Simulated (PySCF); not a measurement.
# C$_{2}$H$_{9}$F$_{2}$NSi$_{2}$ (SMILES CC(F)(F)[SiH2][SiH2]N): what the fields show

The calculation's input:

```
{"job": {"kind": "nmr", "xc": "PBE0", "basis": "pcSseg-1"}, "charge": 0, "multiplicity": 1}
C     -2.775106     0.617419     0.154352
C     -1.521240    -0.221357     0.256615
F     -1.605312    -1.265516    -0.643407
F     -1.502975    -0.852198     1.484697
Si     0.184320     0.668777     0.000625
Si     1.818499    -0.951566     0.193615
N      3.291711    -0.069107     0.013982
H     -3.657774    -0.000702     0.311593
H     -2.743939     1.398442     0.907988
H     -2.823010     1.068215    -0.832203
H      0.141194     1.740799     1.010275
H      0.004754     1.349439    -1.289382
H      1.710284    -1.715568     1.451484
H      1.859848    -1.918464    -0.906967
H      4.150686    -0.584169    -0.090322
H      3.460461     0.744498     0.582795
```

Run with:

```sh
OMP_NUM_THREADS=1 python probes_run.py task.json out
```

Geometry: GFN2-xTB.

Method: PySCF, PBE0/pcSseg-1, SCF density, gas phase, non-relativistic.

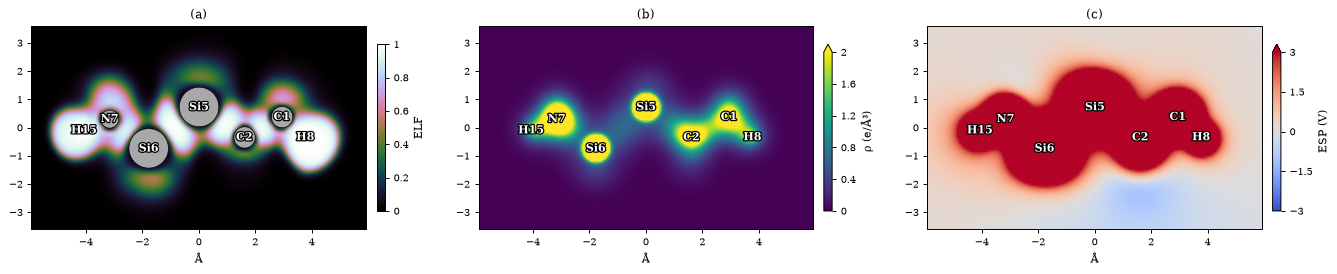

Figure 1. (a) ELF; (b) electron density; (c) molecular electrostatic potential on the plane of atoms C1, C2 and Si5. Grey discs cover the atomic cores in the ELF map.

> Interpret the plot.

The section cuts through C, Si, N and H sites.
C–C (1.51 Å): ρ is about 1.8 e/Å³ halfway; the ELF peaks at about 0.95 between the atoms (a shared electron pair).
Si–N (1.73 Å): ρ is about 1.1 e/Å³ halfway; the ELF peaks at about 0.90 between the atoms; a shared but strongly polarised pair.
C–Si (1.94 Å): ρ is about 0.92 e/Å³ halfway; the ELF peaks at about 1 between the atoms: localised, covalent bonding.
Si–Si (2.31 Å): ρ at the midpoint is about 0.68 e/Å³; the ELF peaks at about 1 between the atoms, as expected for a shared electron pair.
N–H (1.01 Å): ρ at the midpoint is about 2.8 e/Å³; the ELF climbs to about 1 towards the hydrogen, as it does in any bond to H (a covalent bond by its length).
In this plane, outside the dense part of the molecule, the potential is most negative (−1.1 V) near F3, which lies off the plane.

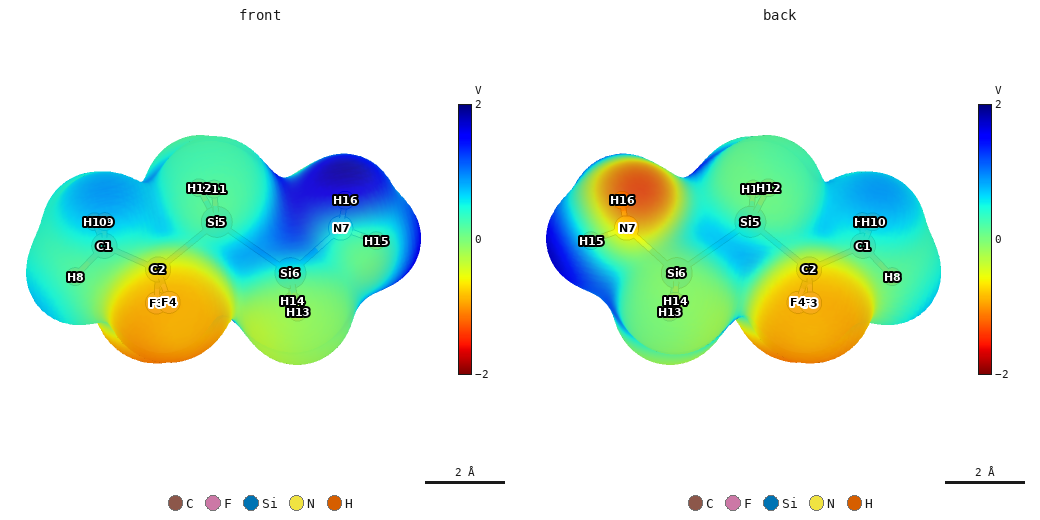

Figure 2. The electrostatic potential painted on the density surface at 0.002 e/bohr³, seen from the front and from behind; the colour scale runs from red (negative) to blue (positive).

> Where is the surface potential most negative and most positive?

The most negative region (about −1.2 V) lies over N7, the most positive (about +1.7 V) over H15 and H16. N7 is a likely acceptor of a hydrogen bond.

> What dipole moment does the calculation give?

Its dipole moment is 2.43 D.

Cost: the PBE0/pcSseg-1 NMR shielding run behind this (16 atoms in its input) took 30 s of wall time on one thread of Arm Neoverse V2, with a peak memory of 0.81 GiB. The host was shared with other jobs, which can slow a run.
